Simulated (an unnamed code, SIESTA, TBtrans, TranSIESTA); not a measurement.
# two Na(100) faces with their outer planes 4.4 Å apart: electron transport, part 2 of 6

Aim: how much does the transmission of two Na(100) faces with their outer planes 4.4 Å apart hang on the level of theory, and what does each level cost? The current runs along the third cell vector; the first and last atoms are layers of the leads.

SIESTA 5.4.2, TranSIESTA 5.4.2, TBtrans 5.4.2 and the unnamed code; PBE, numerical atomic orbitals (DZP), PseudoDojo norm-conserving files converted to PSML; other levels are named step by step (the session's first sound run).

So far. Step 2 (Bulk run of the lead): SIESTA lists orbital radii in bohr. The longest on the lead's atoms, 8.81 bohr, is 4.66 Å, so two such orbitals overlap up to 9.32 Å; the nearest atoms of layers two apart are 10.91 Å apart. The projectors of the pseudopotentials let the Hamiltonian reach a little farther than the overlap.

## Step 3: The junction at zero bias, case PBE, DZP

This step: PBE, numerical atomic orbitals (DZP), PseudoDojo norm-conserving files converted to PSML; open system by non-equilibrium Green functions (TranSIESTA 5.4.2).

The scattering region is made self-consistent with the leads attached; the density comes from a contour in the complex plane, and the charge is free to flow in or out.

Input file DEV.fdf:

```
SystemLabel DEV
NumberOfAtoms 12
NumberOfSpecies 1
%block ChemicalSpeciesLabel
  1 11 Na
%endblock ChemicalSpeciesLabel
LatticeConstant 1.0 Ang
%block LatticeVectors
  4.200000 0.000000 0.000000
  0.000000 4.200000 0.000000
  0.000000 0.000000 27.500000
%endblock LatticeVectors
AtomicCoordinatesFormat Ang
%block AtomicCoordinatesAndAtomicSpecies
  0.000000 0.000000 1.050000 1
  2.100000 2.100000 3.150000 1
  0.000000 0.000000 5.250000 1
  2.100000 2.100000 7.350000 1
  0.000000 0.000000 9.450000 1
  2.100000 2.100000 11.550000 1
  0.000000 0.000000 15.950000 1
  2.100000 2.100000 18.050000 1
  0.000000 0.000000 20.150000 1
  2.100000 2.100000 22.250000 1
  0.000000 0.000000 24.350000 1
  2.100000 2.100000 26.450000 1
%endblock AtomicCoordinatesAndAtomicSpecies
XC.Functional GGA
XC.Authors PBE
PAO.BasisSize DZP
PAO.EnergyShift 0.01 Ry
PAO.SplitNorm 0.15
Mesh.Cutoff 300 Ry
ElectronicTemperature 300 K
Spin non-polarized
MaxSCFIterations 200
SCF.MustConverge true
SCF.DM.Tolerance 0.002
SCF.H.Tolerance 0.03 eV
TS.SCF.DM.Tolerance 0.0001
TS.SCF.H.Tolerance 2.205e-04 Ry
SCF.Mixer.Method Pulay
SCF.Mixer.Weight 0.05
SCF.Mixer.History 10
WriteMullikenPop 1
%block kgrid.MonkhorstPack
  6 0 0 0.0
  0 6 0 0.0
  0 0 2 0.0
%endblock kgrid.MonkhorstPack
%block TS.Elecs
  Left
  Right
%endblock TS.Elecs
%block TS.Elec.Left
  HS ELEC.TSHS
  DM-init bulk
  chemical-potential Left
  semi-inf-direction -A3
  electrode-position 1
  bulk true
  Eta 0.0001 eV
  Out-of-core true
  tbt.Out-of-core false
%endblock TS.Elec.Left
%block TS.Elec.Right
  HS ELEC.TSHS
  DM-init bulk
  chemical-potential Right
  semi-inf-direction +A3
  electrode-position end -1
  bulk true
  Eta 0.0001 eV
  Out-of-core true
  tbt.Out-of-core false
%endblock TS.Elec.Right
%block TS.ChemPots
  Left
  Right
%endblock TS.ChemPots
%block TS.ChemPot.Left
  mu V/2
  contour.eq
    begin
      C-Left
      T-Left
    end
%endblock TS.ChemPot.Left
%block TS.Contour.C-Left
  part circle
  from -80.0 eV + V/2 to -10 kT + V/2
  points 40
  method g-legendre
%endblock TS.Contour.C-Left
%block TS.Contour.T-Left
  part tail
  from prev to inf
  points 10
  method g-fermi
%endblock TS.Contour.T-Left
%block TS.ChemPot.Right
  mu -V/2
  contour.eq
    begin
      C-Right
      T-Right
    end
%endblock TS.ChemPot.Right
%block TS.Contour.C-Right
  part circle
  from -80.0 eV - V/2 to -10 kT - V/2
  points 40
  method g-legendre
%endblock TS.Contour.C-Right
%block TS.Contour.T-Right
  part tail
  from prev to inf
  points 10
  method g-fermi
%endblock TS.Contour.T-Right
TS.Elecs.Neglect.Principal true
TS.Contours.Eq.Pole 2.5 eV
%block TS.Contours.nEq
  neq
%endblock TS.Contours.nEq
%block TS.Contour.nEq.neq
  part line
  from -|V|/2 - 5 kT to |V|/2 + 5 kT
  delta 0.02 eV
  method mid-rule
%endblock TS.Contour.nEq.neq
Diag.ParallelOverK true
SaveElectrostaticPotential true
DM.UseSaveDM true
SolutionMethod transiesta
TS.Voltage 0 eV
TS.SCF.dQ.Converge false
TS.Contours.nEq.Eta 0.005 eV
```

On the command line:

```
$ OMP_NUM_THREADS=1 mpirun -n 4 siesta DEV.fdf > dzp.scf0.out
```

Output:

```text
[set-up: chosen lines alone; mixer, timer, moment and ruler lines and repeats of a warning are left out throughout]
                           *  WELCOME TO SIESTA  *
reinit: Reading from file DEV.fdf
reinit: System Label: DEV
Semicore shell(s) with  8 electrons included in the valence for Na
# WARNING: This information might be incomplete!
siesta: System type = bulk
initatomlists: Number of atoms, orbitals, and projectors:     12   108    96
redata: Spin configuration                          = none
redata: Mesh Cutoff                                 =   300.0000 Ry
redata: Max. number of SCF Iter                     =      200
Total number of electrons:   108.000000
siesta: k-grid: Number of k-points = 46
Electrode: Left has very few k-points in the semi-infinite direction, at least 20 is recommended.
ts: Voltage                                         =    0.0000 Volts
ts: Electronic temperature                          =  300.000000 K
ts: Solution method                                 =    BTD
ts:           >> Electrodes <<
ts: >> Left
ts:   Semi-infinite direction for electrode         = negative wrt. E3
ts:   Chemical shift                                =    0.000000 eV
ts:   Electronic temperature                        =  300.000000 K
ts:   Bulk H, S in electrode region                 =    T
ts: >> Right
ts:   Semi-infinite direction for electrode         = positive wrt. E3
ts:   Chemical shift                                =    0.000000 eV
ts:   Electronic temperature                        =  300.000000 K
ts:   Bulk H, S in electrode region                 =    T
ts:            >> Residual contour <<
ts:    Number of poles                              =   16
ts:          >> Equilibrium contour <<
 Left principal cell is perfect!
 Right principal cell is perfect!
Attempting to read DM, EDM from TSDE file... Failed...
Attempting to read DM from file... Failed...
transiesta: Initialization run using siesta
InitMesh: MESH = 48 x 48 x 288 = 663552
InitMesh: Mesh cutoff (required, used) =   300.000   303.125 Ry
[...]
iscf     Eharris(eV)        E_KS(eV)     FreeEng(eV)     dDmax    Ef(eV) dHmax(eV)
   scf:    1   -14918.336607   -14917.410548   -14917.427019  0.558868 -3.118200 11.628202
   scf:    2   -14914.312208   -14917.484561   -14917.504320  0.066137 -3.331474  9.152594
   scf:    3   -14918.371710   -14918.368182   -14918.384241  0.030650 -3.198177  2.432110
   scf:    4   -14918.468382   -14918.424300   -14918.439790  0.010165 -3.185191  2.186585
   scf:    5   -14917.943356   -14918.317528   -14918.334215  0.074896 -3.213695  5.046247
   scf:    6   -14918.374096   -14918.346238   -14918.362911  0.001006 -3.217379  4.746611
   scf:    7   -14917.943514   -14918.461211   -14918.479407  0.036776 -3.332701  3.133592
   scf:    8   -14918.481952   -14918.471899   -14918.489983  0.001554 -3.327255  3.065281
   scf:    9   -14918.580270   -14918.581874   -14918.598277  0.011839 -3.282009  0.187547
   scf:   10   -14918.581294   -14918.582093   -14918.598349  0.002554 -3.284602  0.182577
   scf:   11   -14918.575520   -14918.579485   -14918.595466  0.002157 -3.273543  0.483939
   scf:   12   -14918.576019   -14918.577865   -14918.593767  0.000803 -3.269996  0.610115
   scf:   13   -14918.583806   -14918.582272   -14918.598571  0.002828 -3.284621  0.152738
   scf:   14   -14918.582456   -14918.582373   -14918.598699  0.000191 -3.284837  0.116562
   scf:   15   -14918.582388   -14918.582464   -14918.598863  0.000470 -3.287001  0.005995
SCF Convergence by DM+H criterion
max |DM_out - DM_in|         :     0.0004704358
max |H_out - H_in|      (eV) :     0.0059953805
SCF cycle converged after 15 iterations
[...]
*  WELCOME TO TRANSIESTA  *
[...]
transiesta: Initializing bulk DM in electrodes.
[...]
transiesta: Charge distribution, target =    108.00000
Total charge                  [Q]  :    108.04108
Device                        [D]  :     35.78550
Left                          [E1] :    35.78120
Left                 / device [C1] :     0.23718
Right                         [E2] :    35.78120
Right                / device [C2] :     0.23718
Other                         [O]  :      0.21880
Excess charge                [dQ]  :  4.10774E-02
ts-q:         D        E1        C1        E2        C2         dQ
ts-q:    35.713    35.781     0.174    35.781     0.174 -0.158E+00
[...]
iscf     Eharris(eV)        E_KS(eV)     FreeEng(eV)     dDmax    Ef(eV) dHmax(eV)
ts-scf:    1   -17748.843339   -17750.725901   -17750.725901  0.022360 -3.287001  1.488983
ts-q:    36.090    35.781     0.427    35.781     0.427  0.725E+00
ts-scf:    2   -17757.803298   -17756.648534   -17756.648534  0.180252 -3.287001  6.906346
ts-q:    35.769    35.781     0.254    35.781     0.254  0.592E-01
ts-scf:    3   -17747.468216   -17752.314360   -17752.314360  0.154718 -3.287001  0.622971
ts-q:    35.741    35.781     0.190    35.781     0.192 -0.965E-01
ts-scf:    4   -17749.582688   -17751.016650   -17751.016650  0.019172 -3.287001  0.848176
[... further lines left out ...]
ts-q:    35.823    35.781     0.310    35.781     0.314  0.229E+00
ts-scf:    8   -17755.376411   -17753.343955   -17753.343955  0.048845 -3.287001  2.125593
ts-q:    35.759    35.781     0.190    35.781     0.203 -0.666E-01
ts-scf:    9   -17748.557645   -17751.091007   -17751.091007  0.047366 -3.287001  0.824344
ts-q:    35.758    35.781     0.189    35.781     0.196 -0.758E-01
ts-scf:   10   -17750.995027   -17751.045599   -17751.045599  0.002618 -3.287001  0.784650
ts-q:    35.770    35.781     0.230    35.781     0.229  0.103E-01
ts-scf:   11   -17752.345914   -17751.699926   -17751.699926  0.011831 -3.287001  0.138060
ts-q:    35.762    35.781     0.219    35.781     0.214 -0.238E-01
ts-scf:   12   -17751.256350   -17751.482963   -17751.482963  0.005848 -3.287001  0.264606
ts-q:    35.769    35.781     0.233    35.781     0.233  0.166E-01
ts-scf:   13   -17752.059703   -17751.772308   -17751.772308  0.006160 -3.287001  0.172837
ts-q:    35.766    35.781     0.227    35.781     0.227  0.108E-02
ts-scf:   14   -17751.553305   -17751.663781   -17751.663781  0.002232 -3.287001  0.034676
ts-q:    35.765    35.781     0.225    35.781     0.226 -0.239E-02
ts-scf:   15   -17751.609318   -17751.636771   -17751.636771  0.000584 -3.287001  0.016737
ts-q:    35.764    35.781     0.224    35.781     0.224 -0.604E-02
ts-scf:   16   -17751.577917   -17751.607613   -17751.607613  0.000559 -3.287001  0.036895
ts-q:    35.765    35.781     0.227    35.781     0.226 -0.582E-03
ts-scf:   17   -17751.691917   -17751.649492   -17751.649492  0.000835 -3.287001  0.024196
ts-q:    35.765    35.781     0.226    35.781     0.226 -0.190E-02
ts-scf:   18   -17751.627777   -17751.638714   -17751.638714  0.000204 -3.287001  0.007504
ts-q:    35.765    35.781     0.226    35.781     0.226 -0.238E-02
ts-scf:   19   -17751.631103   -17751.634938   -17751.634938  0.000075 -3.287001  0.001812
SCF Convergence by DM+H criterion
max |DM_out - DM_in|         :     0.0000751855
max |H_out - H_in|      (eV) :     0.0018121358
     Q(TS) - Q(dev)          :    -0.0023845980
SCF cycle converged after 19 iterations
[...]
siesta: E_KS(eV) =           -14918.5978
[...]
Max    0.223741    constrained
[...]
Max    0.223741    constrained
[...]
transiesta: Charge distribution, target =    108.00000
Total charge                  [Q]  :    107.99762
Device                        [D]  :     35.76511
Left                          [E1] :    35.78120
Left                 / device [C1] :     0.22566
Right                         [E2] :    35.78120
Right                / device [C2] :     0.22564
Other                         [O]  :      0.21880
Excess charge                [dQ]  : -2.38460E-03
[...]
siesta: Final energy (eV):
siesta:  Band Struct. =   -3433.422396
siesta:       Kinetic =    9086.036874
siesta:       Hartree =    7646.763406
siesta:         Edftu =       0.000000
siesta:       Eso     =       0.000000
siesta:    Ext. field =       0.000000
siesta:         Exch. =   -2118.634230
siesta:         Corr. =    -120.955394
siesta:     Bulk bias =       0.000000
siesta:   Exch.-corr. =   -2239.589624
siesta:  Ion-electron =  -24907.032855
siesta:       Ion-ion =   -4504.775625
siesta:       Ekinion =       0.000000
siesta: D3 dispersion =       0.000000
siesta:         Total =  -14918.597823
ts:         E-dN  =       0.000000
ts:     Band Stru =   -1141.824739
ts:       Kinetic =    3029.630601
ts:      Ion-elec =  -21683.663696
ts:         Total =  -17751.634938
siesta:         Fermi =      -3.287001
siesta: Atomic forces (eV/Ang):
siesta:      1   -0.000000    0.000000    0.002987
siesta:      2   -0.000000    0.000000   -0.004649
siesta:      3    0.000000   -0.000000   -0.026947
siesta:      4   -0.000000    0.000000    0.044078
siesta:      5   -0.000000    0.000000    0.031886
siesta:      6    0.000000   -0.000000    0.223741
siesta:      7    0.000000   -0.000000   -0.223695
siesta:      8   -0.000000    0.000000   -0.031936
siesta:      9    0.000000    0.000000   -0.044038
siesta:     10   -0.000000   -0.000000    0.026958
siesta:     11    0.000000   -0.000000    0.004625
siesta:     12   -0.000000    0.000000   -0.003010
siesta: ----------------------------------------
siesta:    Tot   -0.000000   -0.000000    0.000000
[...]
WARNING: BASIS_ENTHALPY and BASIS_HARRIS_ENTHALPY files are deprecated. They will be removed in future releases.
[...]
Mulliken Atomic Populations:
Atom #   charge [q] valence [e]  Species
     1     0.000000    9.000000  Na
     2    -0.000099    9.000099  Na
     3    -0.003915    9.003915  Na
     4     0.000581    8.999419  Na
     5    -0.050209    9.050209  Na
     6     0.054820    8.945180  Na
     7     0.054820    8.945180  Na
     8    -0.050193    9.050193  Na
     9     0.000588    8.999412  Na
    10    -0.003912    9.003912  Na
    11    -0.000099    9.000099  Na
    12     0.000000    9.000000  Na
--------------------
 Total     0.002385
[...]
Job completed
Job completed
```

Numbers from this step:

| Property | Result |
| --- | --- |
| orbitals | 108 |
| excess charge of the open region | -0.00238 e |

The potential energy less E_F, planar mean oscillates, so the rows of the table below give means over windows of 2.1 Å about each position, cut where the curve ends. Its maxima inside the range that stand out by 2 % of the span (Å: eV): 2.1: 0.714, 4.2: 0.708, 6.3: 0.697, 8.4: 0.720, 10.5: 0.663, 13.8: 2.73, 17.0: 0.662, 19.1: 0.719, 21.2: 0.696, 23.3: 0.708, 25.4: 0.714. Its minima: 1.1: -3.08, 3.2: -3.08, 5.3: -3.09, 7.4: -3.09, 9.5: -3.02, 11.6: -3.23, 15.9: -3.23, 18.0: -3.02, 20.1: -3.10, 22.2: -3.09, 24.3: -3.08, 26.4: -3.08.

Electrostatic, planar mean. Table of potential energy less E_F, planar mean by z; means over each step:

```tsv
z (Å)	potential energy less E_F, planar mean (eV)
1.05	-0.741
3.15	-0.745
5.25	-0.753
7.35	-0.756
9.45	-0.717
11.55	-0.711
13.65	2.42
15.75	-0.596
17.85	-0.725
19.95	-0.754
22.05	-0.755
24.15	-0.746
26.25	-0.741
```

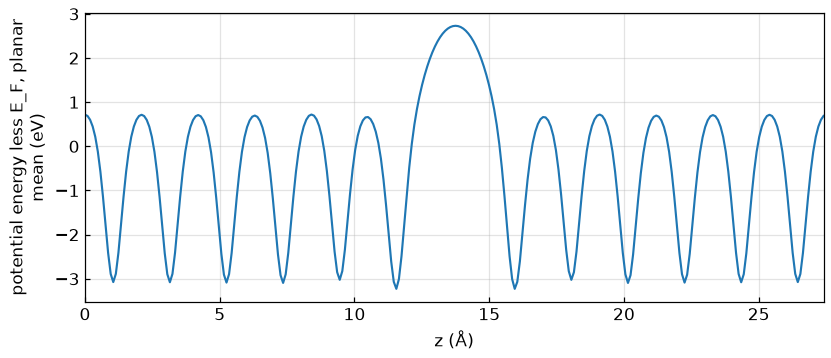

Potential energy less E_F, planar mean, plotted against z.

The open region is not held to a fixed charge; it ends 0.0024 electron under neutrality, which is small.

## Step 4: Transmission at zero bias, case PBE, DZP

This step: PBE, numerical atomic orbitals (DZP), PseudoDojo norm-conserving files converted to PSML; open system by non-equilibrium Green functions (TBtrans 5.4.2).

With the Hamiltonian fixed, the transmission follows on an energy grid along the real axis; no further self-consistency is needed.

Input file TBT.fdf:

```
TS.Voltage 0 eV
%block TBT.k
  12 0 0 0.0
  0 12 0 0.0
  0 0 1 0.0
%endblock TBT.k
%block TBT.Contour.line
  from -1.02 eV to 1.02 eV
  delta 0.04 eV
  method mid-rule
%endblock TBT.Contour.line
TBT.T.Bulk true
TBT.DOS.Gf true
TBT.T.Eig 0
TBT.Elecs.Eta 0.0001 eV
%include DEV.fdf
```

On the command line:

```
$ OMP_NUM_THREADS=1 mpirun -n 4 tbtrans TBT.fdf > dzp.tbt0.out
```

Output:

```text
[set-up: chosen lines alone; mixer, timer, moment and ruler lines and repeats of a warning are left out throughout]
                           *  WELCOME TO TBtrans  *
reinit: Reading from file TBT.fdf
reinit: System Label: DEV
tbt: Number of transport k-points = 74
tbt: Electronic temperature (reference)             =  300.0000 K
tbt: No applied bias
tbt:           >> Electrodes <<
tbt: >> Left
tbt:   Chemical shift                               =    0.000000 eV
tbt:   Electronic temperature                       =  300.000000 K
tbt:   Electrode self-energy imaginary Eta          =  0.1000E-03 eV
tbt: >> Right
tbt:   Chemical shift                               =    0.000000 eV
tbt:   Electronic temperature                       =  300.000000 K
tbt:   Electrode self-energy imaginary Eta          =  0.1000E-03 eV
ts:              >> TBtrans contour <<
 Left principal cell is perfect!
 Right principal cell is perfect!
Region (4): [A]-device
  [ 5 -- 8 ]
  [ 1 -- 4 ]
  [ 5 -- 7 ]
  [ 9 -- 12 ]
  [ 6 -- 8 ]
Region (2): [TRI] device region
tbt: Estimated file size of DEV.TBT.nc: 1.603 MB
[...]
Currents (ensure entire Fermi function window):
Left -> Right, V [V] / I [A]:  0.00000     V /  0.00000     A
Left -> Right, V [V] / P [W]:  0.00000     V /  0.00000     W
```

This step gave:

* transmission at the Fermi level: 0.5043
* open channels of the lead: 1.229
* conductance: 0.5042 G₀
* conductance per area: 2.21e14 S/m²
* thermopower: -4.789 μV/K

One spin. The transmission by energy, zero at the Fermi level:

```tsv
energy (eV)	transmission
-1.000	0.217
-0.800	0.267
-0.600	0.321
-0.400	0.379
-0.200	0.439
0.000	0.504
0.200	0.571
0.400	0.641
0.600	0.713
0.800	0.753
0.840	0.767
1.000	0.704
```

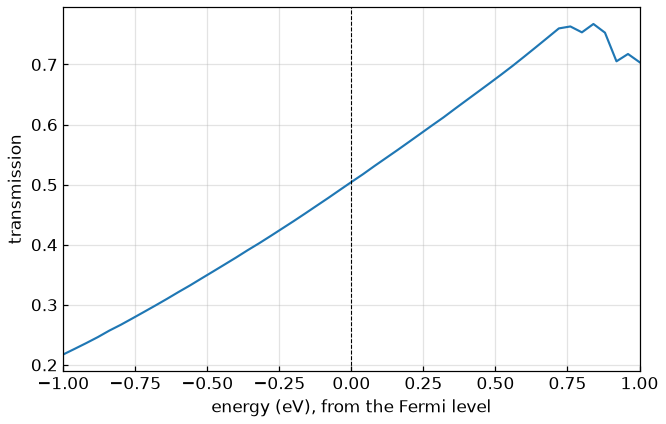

Transmission, plotted against energy.

At the mean Fermi level; k in fractions of b1, b2. Transmission by k, the first 40 of 74 rows:

```tsv
k1	k2	weight	t
-0.4167	0	0.01389	0.485
-0.3333	0	0.01389	0.6551
-0.25	0	0.01389	0.797
-0.1667	0	0.01389	0.874
-0.08333	0	0.01389	0.9089
0	0	0.006944	0.9186
0.5	0	0.006944	0.4225
-0.4167	0.08333	0.01389	0.4538
-0.3333	0.08333	0.01389	0.6334
-0.25	0.08333	0.01389	0.7789
-0.1667	0.08333	0.01389	0.8605
-0.08333	0.08333	0.01389	0.8983
0	0.08333	0.01389	0.9089
0.08333	0.08333	0.01389	0.8983
0.1667	0.08333	0.01389	0.8605
0.25	0.08333	0.01389	0.7789
0.3333	0.08333	0.01389	0.6334
0.4167	0.08333	0.01389	0.4538
0.5	0.08333	0.01389	0.387
-0.4167	0.1667	0.01389	0.3657
-0.3333	0.1667	0.01389	0.5677
-0.25	0.1667	0.01389	0.722
-0.1667	0.1667	0.01389	0.8143
-0.08333	0.1667	0.01389	0.8605
0	0.1667	0.01389	0.874
0.08333	0.1667	0.01389	0.8605
0.1667	0.1667	0.01389	0.8143
0.25	0.1667	0.01389	0.722
0.3333	0.1667	0.01389	0.5677
0.4167	0.1667	0.01389	0.3657
0.5	0.1667	0.01389	0.291
-0.4167	0.25	0.01389	0.2538
-0.3333	0.25	0.01389	0.454
-0.25	0.25	0.01389	0.6178
-0.1667	0.25	0.01389	0.722
-0.08333	0.25	0.01389	0.7789
0	0.25	0.01389	0.797
0.08333	0.25	0.01389	0.7789
0.1667	0.25	0.01389	0.722
0.25	0.25	0.01389	0.6178
```

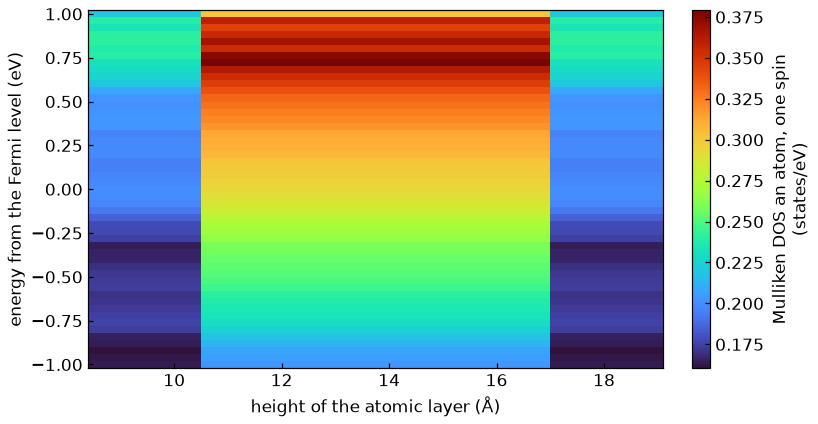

Mulliken DOS an atom, one spin over height of the atomic layer and energy from the Fermi level.

One spin. Open channels of the lead against energy, zero at the Fermi level:

```tsv
energy (eV)	open channels of the lead
-1.000	0.840
-0.920	0.840
-0.800	0.951
-0.720	0.951
-0.600	1.01
-0.520	1.01
-0.400	1.01
-0.320	1.03
-0.200	1.12
-0.120	1.23
0.000	1.23
0.120	1.23
0.200	1.28
0.320	1.28
0.400	1.34
0.480	1.34
0.600	1.48
0.720	1.48
0.800	1.46
0.880	1.44
1.000	1.27
```

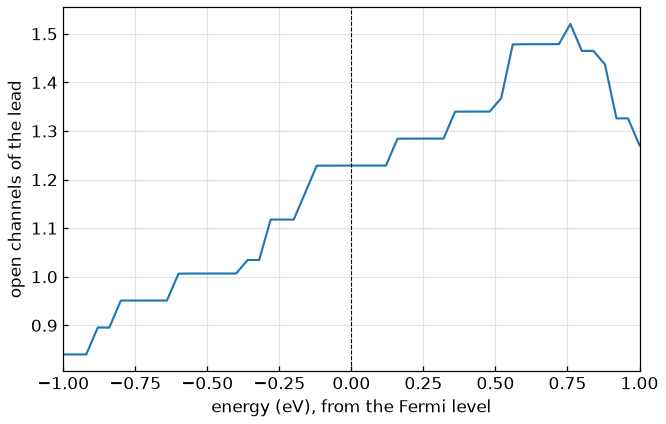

Open channels of the lead, plotted against energy.

One spin; device region. The density of states, device by energy, zero at the Fermi level; read off at these points:

```tsv
energy (eV)	density of states, device (states/eV)
-1.000	0.732
-0.880	0.755
-0.760	0.808
-0.640	0.817
-0.520	0.844
-0.400	0.842
-0.280	0.879
-0.160	0.923
-0.040	0.980
0.000	0.986
0.040	0.990
0.160	0.996
0.280	1.02
0.400	1.05
0.520	1.07
0.640	1.16
0.760	1.23
0.880	1.19
0.960	1.20
1.000	1.04
```

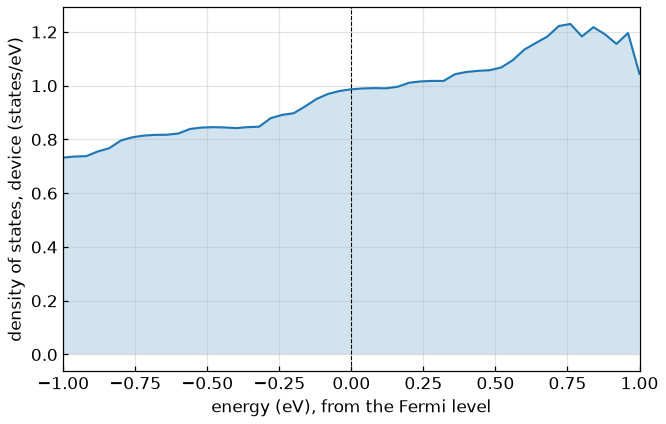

Density of states, device against energy.

The conductance is 0.504 G0. By hand: With G0 = 2e²/h = 77.48 µS, G = 0.504 × 77.48 µS = 39.1 µS, a resistance of 25.6 kΩ a cell. Mott's formula S = −(π²k²T/3e) d ln T/dE has the factor 7.33 µV/K × eV at 300 K; T(−0.05 eV) = 0.4878 and T(+0.05 eV) = 0.5206 give a slope of 0.651 per eV and S ≈ -4.77 µV/K, against -4.79 from the full integral. Per area that is a resistance of 0.00452 Ω µm², or 2.66 fΩ m² once the contact resistance of the lead's 1.229 channels (thermal mean) is taken off.

[end of part 2 of 6]

[Logs are printed without paths, hosts, clocks, repeated set-up lines and the standing remarks that a program may print on its own settings, such as how far it seeks lower states.]

[Hosts, paths, dates, database ids (printed as entryN), source tags and the programs' standing remarks are cut or masked in the printed files.]

[The hand estimate by Mott's formula is printed only where it lies within 25 % of the full integral.]
